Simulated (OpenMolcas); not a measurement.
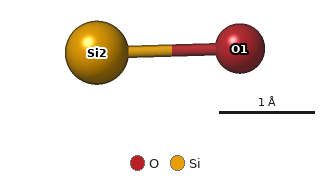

**Figure 1.** The structure as given in the input (ball-and-stick view, seen at a tilt; atoms are numbered from 1 in the order of the input). Bond lengths as drawn: O–Si 1.51 Å.

**SiO: excited-state calculation (part 1 of 2)**

The run: excited-state calculation of SiO, SMILES O=[Si]. Method and program: CASPT2/ANO-L-VTZP (OpenMolcas 26.06).

Some settings of this run were made unusual or wrong on purpose. The geometry comes from this level: PBE0-D4/def2-TZVP.

### Log
```
--- Start Module: gateway ---

                                              &GATEWAY

                       available to each process: 1.9 GB of memory, 1 thread

++    Symmetry information:
      ---------------------

                    Character Table for C1

                             E
                    a        1  x, y, xy, Rz, z, xz, Ry, yz, Rx, I
--

++    Basis set information:
      ----------------------

      Basis set label: O.ANO-L...4S3P2D1F.

      Electronic valence basis set:
      ------------------
      Associated Effective Charge   8.000000 au
      Associated Actual Charge      8.000000 au
      Nuclear Model: Point charge

      Shell  nPrim  nBasis  Cartesian Spherical Contaminant
         s      14       4        X
         p       9       3        X
         d       4       2                 X
         f       3       1                 X

      Basis set label: SI.ANO-L...5S4P2D1F.

      Electronic valence basis set:
      ------------------
      Associated Effective Charge  14.000000 au
      Associated Actual Charge     14.000000 au
      Nuclear Model: Point charge

      Shell  nPrim  nBasis  Cartesian Spherical Contaminant
         s      17       5        X
         p      12       4        X
         d       5       2                 X
         f       4       1                 X
--

++    Molecular structure info:
      -------------------------

                    ************************************************
                    **** Cartesian Coordinates / bohr, angstrom ****
                    ************************************************

     Center  Label                x              y              z                     x              y              z
        1      O1              -1.210748       0.437472      -0.612271             -0.640700       0.231500      -0.324000
        2      SI2              1.210748      -0.437472       0.612271              0.640700      -0.231500       0.324000
--

            Nuclear Potential Energy             39.28333234 au

--- Stop Module: gateway /rc=_RC_ALL_IS_WELL_ ---
--- Module gateway spent 1 second ---

--- Start Module: seward ---

                                              &SEWARD

                       available to each process: 1.9 GB of memory, 1 thread

               SEWARD will generate:
                  Multipole Moment integrals up to order  2
                  Kinetic Energy integrals
                  Nuclear Attraction integrals (point charge)
                  One-Electron Hamiltonian integrals
                  Velocity integrals
                  Orbital angular momentum around (  0.3299  -0.1192   0.1668 )
                  Velocity quadrupole around (  0.3299  -0.1192   0.1668 )
                  RI decomposed two-electron repulsion integrals stored Cholesky style
                   - acCD auxiliary basis
                   - CD Threshold:   1.00E-04

                   Integrals are discarded if absolute value <: 1.00E-14
                   Integral cutoff threshold is set to       <: 1.00E-16

            Nuclear Potential Energy             39.28333234 au

      Basis set specifications :
      Symmetry species         a
      Basis functions           64

--- Stop Module: seward /rc=_RC_ALL_IS_WELL_ ---
--- Module seward spent 1 second ---

--- Start Module: rasscf ---

                                              &RASSCF

                       available to each process: 1.9 GB of memory, 1 thread

      Header of the ONEINT file:
      --------------------------

      OrdInt status: non-squared

      Cartesian coordinates in angstrom:
      -----------------------------------------------------
      No.  Label        X            Y            Z
      -----------------------------------------------------
       1   O1        -0.64070000   0.23150000  -0.32400000
       2   SI2        0.64070000  -0.23150000   0.32400000
      -----------------------------------------------------
      Nuclear repulsion energy =   39.28333234

++    Wave function specifications:
      -----------------------------

      Number of closed shell electrons          12
      Number of electrons in active shells      10
      Max number of holes in RAS1 space          0
      Max nr of electrons in RAS3 space          0
      Number of inactive orbitals                6
      Number of active orbitals                  8
      Number of secondary orbitals              50
      Spin quantum number                      0.0
      State symmetry                             1
--

++    Orbital specifications:
      -----------------------

      Symmetry species                           1
                                                 a
      Frozen orbitals                            0
      Inactive orbitals                          6
      Active orbitals                            8
      RAS1 orbitals                              0
      RAS2 orbitals                              8
      RAS3 orbitals                              0
      Secondary orbitals                        50
      Deleted orbitals                           0
      Number of basis functions                 64
--

++    CI expansion specifications:
      ----------------------------

      Number of CSFs                          1176
      Number of spin combinations             1596
      Number of determinants                  3136
      Number of root(s) required                 2
      Root chosen for geometry opt.              2
      CI roots used                              1     2
      weights                                0.500 0.500
      highest root included in the CI            2
      max. size of the explicit Hamiltonian    200
--

++    Optimization specifications:
      ----------------------------

      RASSCF algorithm: LK RI/DF
      Maximum number of macro iterations       200
      Maximum number of SX iterations          100
      Threshold for RASSCF energy            1.000E-08
      Threshold for max MO rotation          1.000E-01
      Threshold for max BLB element          1.000E-04
      Level shift parameter                  5.000E-01
      Make Quasi-Newton update
--

      The MO-coefficients are taken from the file:
      step2.RasOrb
      Title: RASSCF average (pseudo-natural) orbitals

      Total molecular charge    0.00

      ************************************************************************************************************************
      *                                            Wave function control section                                             *
      ************************************************************************************************************************

                                         RASSCF iterations: Energy and convergence statistics
                                         ----------------------------------------------------

          iter iter root      energy       change     param      element    value   shift minimum  type update hh:mm:ss
 Nr of preliminary CI iterations:   5
        1   1    4    0  -363.83510033    0.00E+00   2.54E-04   11  49 1 -6.54E-05   0.16   0.00    SX    NO    0:00:00
        2   1    4    0  -363.83510035   -2.24E-08* -6.75E-05    8  38 1  1.58E-05   0.16   0.00    SX    NO    0:00:00
        3   1    3    0  -363.83510035   -2.02E-09  -2.18E-05    8  38 1  5.47E-06   0.16   0.00    SX    NO    0:00:00
        4   6    4    0  -363.83510150   -1.15E-06*  9.89E-05   11  49 1  5.83E-05   0.16   0.00    SX    NO    0:00:00
        5   3    4    0  -363.83510151   -1.08E-08*  8.14E-05    9  50 1  1.49E-05   0.16   1.58    QN   YES    0:00:00
        6   2    3    0  -363.83510152   -2.42E-09   1.86E-05   11  49 1 -5.50E-06   0.16   1.08    QN   YES    0:00:00
      Convergence after  6 iterations
        7   1    3    0  -363.83510152   -1.39E-10   1.86E-05   11  49 1 -2.11E-06   0.16   1.08    QN   YES    0:00:00

      ************************************************************************************************************************
                                                      Wave function printout:
                       occupation of active orbitals, and spin coupling of open shells (u,d: Spin up or down)
      ************************************************************************************************************************

      Note: transformation to natural orbitals
      has been made, which may change the order of the CSFs.

      printout of CI-coefficients larger than  0.05 for root  1
      energy=    -363.943944
      conf/sym  11111111     Coeff  Weight
             1  22222000  -0.95893 0.91955
            11  222u2d00   0.08809 0.00776
            21  222uud0d   0.06743 0.00455
            33  22u220d0  -0.05738 0.00329
            45  22u2u0dd  -0.06339 0.00402
            91  22202200   0.10108 0.01022
           112  22ud2ud0  -0.08623 0.00744
           174  22022020   0.10236 0.01048
           231  20222200   0.05975 0.00357
           291  22uu2dd0  -0.08375 0.00701

      printout of CI-coefficients larger than  0.05 for root  2
      energy=    -363.726259
      conf/sym  11111111     Coeff  Weight
             2  2222ud00   0.96056 0.92267
            12  222ud200   0.08675 0.00753
            34  22u2dud0  -0.05277 0.00279
            60  2u22du0d  -0.08730 0.00762
            61  2u22ud0d   0.05722 0.00327
           131  2u2d2200   0.12857 0.01653
           175  2202ud20  -0.09914 0.00983
           192  2ud22ud0  -0.06571 0.00432
           336  2uu22dd0   0.06177 0.00382

      Natural orbitals and occupation numbers for root  1
      sym 1:   1.998423   1.983657   1.949245   1.949585   1.971314   0.065125   0.052975   0.029675

      Natural orbitals and occupation numbers for root  2
      sym 1:   1.995109   1.953420   1.954696   1.974823   1.024414   1.023852   0.047488   0.026198

      ************************************************************************************************************************
      *                                                    Final results                                                     *
      ************************************************************************************************************************

++    Final optimization conditions:
      ------------------------------

      Average CI energy                            -363.83510152
      RASSCF energy for state  2                   -363.72625877
      Super-CI energy                                -0.00000000
      RASSCF energy change                            0.00000000
      Max change in MO coefficients              -1.762E-05
      Max non-diagonal density matrix element     1.859E-05
      Maximum BLB matrix element                 -2.109E-06
      (orbital pair  11,  49 in symmetry   1)
      Norm of electronic gradient            8.158E-02
--

      Final state energy(ies):
      ------------------------

::    RASSCF root number  1 Total energy:   -363.94394426
::    RASSCF root number  2 Total energy:   -363.72625877
      Von Neumann Entropy (Root   1) =  0.49524

      Mulliken population analysis for root number:  1
      -----------------------------------------------

++    Molecular charges:
      ------------------

      Mulliken charges per centre
      ---------------------------

                O1      SI2
      Total    8.4496 13.5504

      N-E     -0.4496  0.4496

      Total electronic charge=   22.000000

      Total            charge=   -0.000000
--

      Expectation values of various properties for root number:  1
      -----------------------------------------------------------

++    Molecular properties:
      ---------------------

      Charge (e):
                      =   -0.0000
      Dipole Moment (debye):
      Origin of the operator (angstrom)=    0.1746   -0.0631    0.0883
                   X=  2.0432E+00               Y= -7.3825E-01               Z=  1.0332E+00           Total=  2.4056E+00
      Quadrupole Moment (debye*angstrom):
      Origin of the operator (angstrom)=    0.1746   -0.0631    0.0883
                  XX= -1.9582E+01              XY=  1.0323E+00              XZ= -1.5239E+00              YY= -1.7037E+01
                  YZ=  5.9361E-01              ZZ= -1.7288E+01
      In traceless form (debye*angstrom)
                  XX= -2.4191E+00              XY=  1.5485E+00              XZ= -2.2859E+00              YY=  1.3973E+00
                  YZ=  8.9041E-01              ZZ=  1.0218E+00
--

      LoProp population analysis for root number:  1
      -----------------------------------------------

++    LoProp analysis:
      ----------------

++    Static properties:
      ------------------

      LoProp Charges per center

                   O1       SI2
      Nuclear      8.0000  14.0000
      Electronic  -8.6557 -13.3443

      Total       -0.6557   0.6557
--

      Natural Bond Order analysis for root number:  1

++    Natural Bond Order analysis
      ---------------------------
      Based on LoProp computed density
      -------------------------------------------------------------------------------------
      Atom A       Atom B       Bond Order
        O1           SI2            0.760
      -------------------------------------------------------------------------------------
      NBO located      1.521 electrons involved in    1 bonds.
      NBO located      0.982 non-bonded electrons on atom O1
      NBO located      1.010 non-bonded electrons on atom SI2
      NBO located      0.996 non-bonded electrons on atom SI2
      NBO located      1.000 non-bonded electrons on atom SI2
      NBO located      0.999 non-bonded electrons on atom SI2
      NBO located      0.999 non-bonded electrons on atom SI2
      The remaining    4.143 electrons are to be considered as diffuse
--

--

      Von Neumann Entropy (Root   2) =  1.28604

      Mulliken population analysis for root number:  2
      -----------------------------------------------

++    Molecular charges:
      ------------------
```

Cost: the OpenMolcas run behind this (2 atoms in its input) took 8.1 s of wall time on one thread of Intel Xeon Platinum 8375C (Ice Lake). Launch command: `pymolcas step16.inp > step16.log`. The host was shared with other jobs, which can slow a run.
